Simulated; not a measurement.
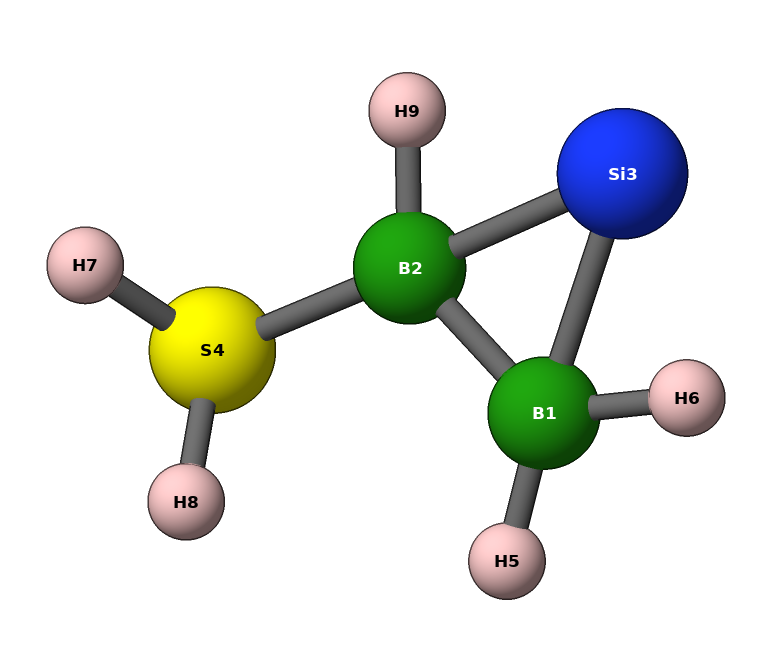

The questions are on Mulliken charges. Charge +1, singlet. The computed structure is the end point of a PBE0-D4/def2-TZVP optimisation. No frequency run is at hand to confirm it as a minimum. Level of theory: RKS PBE0-D4/def2-TZVP.

### Which atom carries the highest charge (most positive or least negative)?

H7, H8 (0.25 e).

### And the lowest?

B1 (−0.21 e).

List the Mulliken charges.

```json
{"atom": "B1", "value (e)": "−0.21"}
{"atom": "B2", "value (e)": "−0.06"}
{"atom": "Si3", "value (e)": "0.18"}
{"atom": "S4", "value (e)": "0.13"}
{"atom": "H5", "value (e)": "0.10"}
{"atom": "H6", "value (e)": "0.17"}
{"atom": "H7", "value (e)": "0.25"}
{"atom": "H8", "value (e)": "0.25"}
{"atom": "H9", "value (e)": "0.17"}
```

Mulliken values depend strongly on the basis set and can even reverse the polarity of a bond.

The PBE0-D4/def2-TZVP run behind this (9 atoms in its input) took 42 s on 2 threads of Intel Xeon Platinum 8259CL. Command: `dft run in.yaml --threads 2 --pin off --events-out ev --progress --plain --max-ram 4352MiB`. The host was shared, and the program was a development build.
